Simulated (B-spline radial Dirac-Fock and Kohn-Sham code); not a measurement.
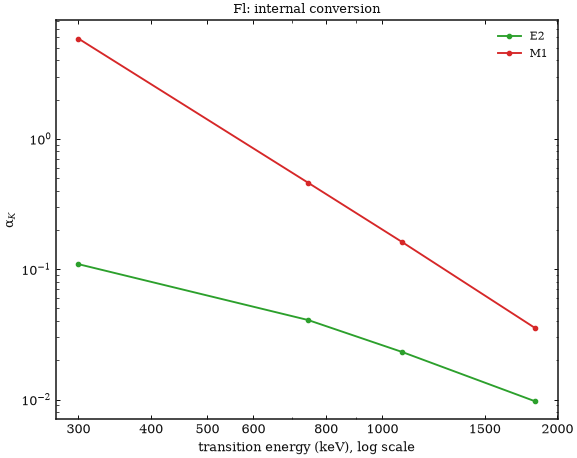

**Figure.** K-shell internal conversion coefficients against transition energy, at the marked points and joined by straight lines (also across edges). System: flerovium (Z = 114). The calculation used a Dirac–Hartree–Slater potential of the neutral atom, no hole, surface-current nucleus (a B-spline radial code).

E2 goes from 0.109 at 300 keV to 0.00970 at 1830 keV; M1 goes from 5.88 at 300 keV to 0.0354 at 1830 keV.
